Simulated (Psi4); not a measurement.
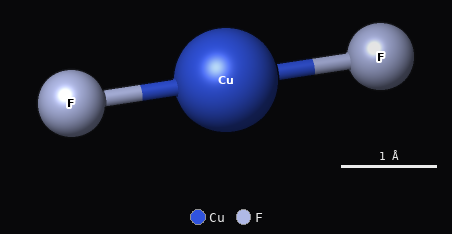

Fig. 1: The structure as given in the input (ball-and-stick view, seen at a tilt). Sticks mark near contacts.

Property calculation of CuF2 (part 1 of 2)

CuF2, multiplicity 2, computed with OLCCD/LANL2DZ, UHF, core potentials LANL2DZ (Psi4 1.11).

The geometry comes from this level: GFN2-xTB.

## Input file (calc.py)
```python
import psi4

psi4.set_memory(1600000000)
psi4.set_num_threads(1)
psi4.set_output_file('psi4.out', False)

with open('cuf2.xyz') as f:
    atoms = ''.join(f.readlines()[2:])
molecule = psi4.geometry('0 2\n' + atoms + 'symmetry c1')

options = {'reference': 'uhf', 'scf_type': 'df', 'num_frozen_docc': 0, 'cc_type': 'df', 's_orthogonalization': 'canonical', 'df_basis_scf': 'def2-universal-jfit', 'puream': True}
psi4.set_options(options)

energy_value, wavefunction = psi4.energy("olccd/LANL2DZ", return_wfn=True)
psi4.oeprop(wavefunction, "ESP_AT_NUCLEI", "MULLIKEN_CHARGES", "MULTIPOLE(3)")
print('E =', round(energy_value, 9))
```

## File cuf2.xyz
```
3
CuF2
Cu     0.000170     0.000100    -0.000210
F     -0.016560    -0.020420     1.700130
F      0.016390     0.020320    -1.699920
```

Hardware: 1 thread of AMD EPYC (Zen 3), 24 GiB of memory available, shared host.

Run as:
```bash
python calc.py
```

## Output
```
Psi4 1.11 release

    For method 'OLCCD', SCF Algorithm Type (re)set to DISK_DF.

   => Loading Basis Set <=

    Name: LANL2DZ
    Role: ORBITAL
    Keyword: BASIS

    !!!  WARNING: ECP capability is in beta. Please check occupations closely.  !!!

         ---------------------------------------------------------
                                   SCF
                              UHF Reference
                        1 Threads,   1525 MiB Core
         ---------------------------------------------------------

  ==> Geometry <==

    Molecular point group: c1
    Full point group: Cs

    Geometry (in Angstrom), charge = 0, multiplicity = 2:

       Center              X                  Y                   Z               Mass
    ------------   -----------------  -----------------  -----------------  -----------------
         CU          -0.000111378384    -0.000118593098    -0.000000000000    62.929597720000
         F            0.024658519546     1.700247111995    -0.000000000000    18.998403162730
         F           -0.024289593967    -1.699854288667     0.000000000000    18.998403162730

  Running in c1 symmetry.

  Rotational constants: A = 8386666.52055  B =      0.15347  C =      0.15347 [cm^-1]
  Rotational constants: A = 251425937062.27216  B =   4601.04362  C =   4601.04354 [MHz]
  Nuclear repulsion =  119.048988107784851

  Charge       = 0
  Multiplicity = 2
  Electrons    = 37
  Nalpha       = 19
  Nbeta        = 18

  ==> Algorithm <==

  SCF Algorithm Type is DISK_DF.
  DIIS enabled.
  MOM disabled.
  Fractional occupation disabled.
  Guess Type is SAD.
  Energy threshold   = 1.00e-08
  Density threshold  = 1.00e-08
  Integral threshold = 1.00e-12

  ==> Primary Basis <==

  Basis Set: LANL2DZ
    Blend: LANL2DZ
    Number of shells: 18
    Number of basis functions: 40
    Number of Cartesian functions: 42
    Spherical Harmonics?: true
    Max angular momentum: 2

  Core potential: LANL2DZ
    Number of shells: 3
    Number of ECP primitives: 11
    Number of ECP core electrons: 10
    Max angular momentum: 2

   => Loading Basis Set <=

    Name: DEF2-UNIVERSAL-JFIT
    Role: JKFIT
    Keyword: DF_BASIS_SCF

  ==> Integral Setup <==

  ==> DiskDFJK: Density-Fitted J/K Matrices <==

    J tasked:                  Yes
    K tasked:                  Yes
    wK tasked:                  No
    Integrals threads:           1
    Memory [MiB]:             1144
    Algorithm:                Core
    Integral Cache:           SAVE
    Schwarz Cutoff:          1E-12
    Fitting Condition:       1E-10

   => Auxiliary Basis Set <=

  Basis Set: DEF2-UNIVERSAL-JFIT
    Blend: DEF2-UNIVERSAL-JFIT
    Number of shells: 53
    Number of basis functions: 189
    Number of Cartesian functions: 244
    Spherical Harmonics?: true
    Max angular momentum: 4

    Using canonical orthogonalization.
  Minimum eigenvalue in the overlap matrix is 2.7070294676E-02.
  Reciprocal condition number of the overlap matrix is 9.7488977577E-03.

  ==> Pre-Iterations <==

  SCF Guess: Superposition of Atomic Densities via on-the-fly atomic UHF (no occupation information).

   -------------------------
    Irrep   Nso     Nmo
   -------------------------
     A         40      40
   -------------------------
    Total      40      40
   -------------------------

  ==> Iterations <==

                           Total Energy        Delta E     RMS |[F,P]|

   @DF-UHF iter SAD:  -392.62859519629615   -3.92629e+02   0.00000e+00
   @DF-UHF iter   1:  -393.64814821766549   -1.01955e+00   1.80676e-02 ADIIS/DIIS
   @DF-UHF iter   2:  -393.74454610335340   -9.63979e-02   1.34574e-02 ADIIS/DIIS
   @DF-UHF iter   3:  -393.85722416555569   -1.12678e-01   2.48463e-03 ADIIS/DIIS
   @DF-UHF iter   4:  -393.87068446083288   -1.34603e-02   7.57643e-04 ADIIS/DIIS
   @DF-UHF iter   5:  -393.87225538134669   -1.57092e-03   3.86137e-04 ADIIS/DIIS
   @DF-UHF iter   6:  -393.87256396448640   -3.08583e-04   1.01915e-04 ADIIS/DIIS
   @DF-UHF iter   7:  -393.87258787998127   -2.39155e-05   3.69816e-05 DIIS
   @DF-UHF iter   8:  -393.87259183551259   -3.95553e-06   1.08608e-05 DIIS
   @DF-UHF iter   9:  -393.87259223740284   -4.01890e-07   4.98315e-06 DIIS
   @DF-UHF iter  10:  -393.87259234992428   -1.12521e-07   3.76968e-06 DIIS
   @DF-UHF iter  11:  -393.87259244137681   -9.14525e-08   3.36666e-06 DIIS
   @DF-UHF iter  12:  -393.87259259862270   -1.57246e-07   2.55589e-06 DIIS
   @DF-UHF iter  13:  -393.87259276357958   -1.64957e-07   1.59882e-06 DIIS
   @DF-UHF iter  14:  -393.87259278324427   -1.96647e-08   3.93632e-07 DIIS
   @DF-UHF iter  15:  -393.87259278403849   -7.94216e-10   2.81606e-07 DIIS
   @DF-UHF iter  16:  -393.87259278442650   -3.88013e-10   2.61809e-07 DIIS
   @DF-UHF iter  17:  -393.87259278483549   -4.08988e-10   2.50080e-07 DIIS
   @DF-UHF iter  18:  -393.87259278606109   -1.22560e-09   2.19518e-07 DIIS
   @DF-UHF iter  19:  -393.87259278912700   -3.06591e-09   9.56674e-08 DIIS
   @DF-UHF iter  20:  -393.87259278959903   -4.72028e-10   3.44135e-08 DIIS
   @DF-UHF iter  21:  -393.87259278961119   -1.21645e-11   1.43327e-08 DIIS
   @DF-UHF iter  22:  -393.87259278961210   -9.09495e-13   4.81960e-09 DIIS
  Energy and wave function converged.

  ==> Post-Iterations <==

   @Spin Contamination Metric:   4.188511858E-03
   @S^2 Expected:                7.500000000E-01
   @S^2 Observed:                7.541885119E-01
   @S   Expected:                5.000000000E-01
   @S   Observed:                5.000000000E-01

    Orbital Energies [Eh]
    ---------------------

    Alpha Occupied:

       1A    -26.224326     2A    -26.224224     3A     -5.429723
       4A     -3.835369     5A     -3.748461     6A     -3.748461
       7A     -1.519348     8A     -1.503596     9A     -0.912020
      10A     -0.868942    11A     -0.868941    12A     -0.822340
      13A     -0.822340    14A     -0.598484    15A     -0.597480
      16A     -0.595418    17A     -0.595418    18A     -0.572578
      19A     -0.572578

    Alpha Virtual:

      20A      0.036083    21A      0.041075    22A      0.041075
      23A      0.080088    24A      0.150487    25A      0.150487
      26A      0.326745    27A      0.462136    28A      0.870023
      29A      0.870023    30A      0.941685    31A      0.941685
      32A      1.177891    33A      1.217805    34A      1.217805
      35A      1.258942    36A      1.258942    37A      1.544448
      38A      1.590575    39A      2.124892    40A      3.666026

    Beta Occupied:

       1A    -26.224168     2A    -26.224068     3A     -5.327588
       4A     -3.677359     5A     -3.677359     6A     -3.600367
       7A     -1.515048     8A     -1.502616     9A     -0.838878
      10A     -0.838877    11A     -0.775736    12A     -0.775736
      13A     -0.656801    14A     -0.595823    15A     -0.595545
      16A     -0.595545    17A     -0.570573    18A     -0.570573

    Beta Virtual:

      19A     -0.014031    20A      0.042022    21A      0.042022
      22A      0.080172    23A      0.158710    24A      0.158710
      25A      0.193642    26A      0.329021    27A      0.518366
      28A      0.883989    29A      0.883989    30A      0.948347
      31A      0.948347    32A      1.181310    33A      1.217749
      34A      1.217749    35A      1.261077    36A      1.261078
      37A      1.590731    38A      1.620783    39A      2.126564
      40A      3.681414

    Final Occupation by Irrep:
              A
    DOCC [    18 ]
    SOCC [     1 ]
    NA   [    19 ]
    NB   [    18 ]

  @DF-UHF Final Energy:  -393.87259278961210

   => Energetics <=

    Nuclear Repulsion Energy =            119.0489881077848509
    One-Electron Energy =                -867.2204554587426628
    Two-Electron Energy =                 354.2988745613456558
    Total Energy =                       -393.8725927896120993

  UHF NO Occupations:
  HONO-2 :   17  A 1.9999631
  HONO-1 :   18  A 1.9980955
  HONO-0 :   19  A 1.0000000
  LUNO+0 :   20  A 0.0019045
  LUNO+1 :   21  A 0.0000369
  LUNO+2 :   22  A 0.0000369
  LUNO+3 :   23  A 0.0000292

Computation Completed

Properties will be evaluated at   0.000000,   0.000000,   0.000000 [a0]

Properties computed using the SCF density matrix

 Multipole Moments:

 ------------------------------------------------------------------------------------
     Multipole            Electronic (a.u.)      Nuclear  (a.u.)        Total (a.u.)
 ------------------------------------------------------------------------------------

 L = 1.  Multiply by 2.5417464519 to convert [e a0] to [Debye]
 Dipole X            :         -0.0030860            0.0022755           -0.0008105
 Dipole Y            :         -0.0035359            0.0024229           -0.0011130
 Dipole Z            :          0.0000000            0.0000000            0.0000000
 Magnitude           :                                                    0.0013768

 ------------------------------------------------------------------------------------

	total time  =          1 seconds =       0.02 minutes
  Constructing Basis Sets for DFOCC...

   => Loading Basis Set <=

    Name: DEF2-UNIVERSAL-JFIT
    Role: JKFIT
    Keyword: DF_BASIS_SCF

   => Loading Basis Set <=

    Name: (LANL2DZ AUX)
    Role: RIFIT
    Keyword: DF_BASIS_CC

  Module DFOCC Options:
  ----------------------------------------------------------------------------
  ACTIVE                        => (empty)
  BASIS_RELATIVISTIC            => (empty)
  BENCH                         => (empty)
  CC_DIIS_MAX_VECS              => (empty)
  CC_DIIS_MIN_VECS              => (empty)
  CC_LAMBDA                     => (empty)
  CC_MAXITER                    => (empty)
  CC_TYPE                       => DF              !
  CHOLESKY                      => FALSE           !
  CHOLESKY_TOLERANCE            => (empty)
  CI_TYPE                       => (empty)
  COMPUT_S2                     => (empty)
  CUBEPROP_BASIS_FUNCTIONS      => (empty)
  CUBEPROP_FILEPATH             => (empty)
  CUBEPROP_ISOCONTOUR_THRESHOLD => (empty)
  CUBEPROP_ORBITALS             => (empty)
  CUBEPROP_TASKS                => (empty)
  CUBIC_BASIS_TOLERANCE         => (empty)
  CUBIC_BLOCK_MAX_POINTS        => (empty)
  CUBIC_GRID_OVERAGE            => (empty)
  CUBIC_GRID_SPACING            => (empty)
  CUTOFF                        => (empty)
  DDX                           => (empty)
  DEBUG                         => (empty)
  DERTYPE                       => (empty)
  DF_BASIS_CC                   => (empty)
  DIE_IF_NOT_CONVERGED          => (empty)
  DKH_ORDER                     => (empty)
  DOCC                          => (empty)
  DO_DIIS                       => (empty)
  DO_LEVEL_SHIFT                => (empty)
  DO_SCS                        => FALSE           !
  DO_SOS                        => FALSE           !
  E3_SCALE                      => (empty)
  EKT_IP                        => (empty)
  EXTERNAL_POTENTIAL_SYMMETRY   => (empty)
  E_CONVERGENCE                 => 1e-06           !
  FREEZE_CORE                   => (empty)
  FREEZE_CORE_POLICY            => (empty)
  FROZEN_DOCC                   => (empty)
  FROZEN_UOCC                   => (empty)
  HESS_TYPE                     => (empty)
  INTEGRAL_CUTOFF               => (empty)
  INTEGRAL_PACKAGE              => (empty)
  LEVEL_SHIFT                   => (empty)
  LINEQ_SOLVER                  => (empty)
  LITERAL_CFOUR                 => (empty)
  LS_THC_BASIS_TOLERANCE        => (empty)
  LS_THC_DF                     => (empty)
  LS_THC_PRUNING_SCHEME         => (empty)
  LS_THC_RADIAL_POINTS          => (empty)
  LS_THC_SPHERICAL_POINTS       => (empty)
  LS_THC_S_EPSILON              => (empty)
  LS_THC_WEIGHTS_TOLERANCE      => (empty)
  MAT_NUM_COLUMN_PRINT          => (empty)
  MAX_MOGRAD_CONVERGENCE        => (empty)
  MAX_RADIAL_MOMENT             => (empty)
  MBIS_D_CONVERGENCE            => (empty)
  MBIS_MAXITER                  => (empty)
  MBIS_PRUNING_SCHEME           => (empty)
  MBIS_RADIAL_POINTS            => (empty)
  MBIS_SPHERICAL_POINTS         => (empty)
  MOLDEN_WITH_VIRTUAL           => (empty)
```

Cost: the Psi4 run behind this (3 atoms in its input) took 17 s of wall time on one thread of AMD EPYC 7B13 (Zen 3). The machine was shared with other jobs, which can slow a run.
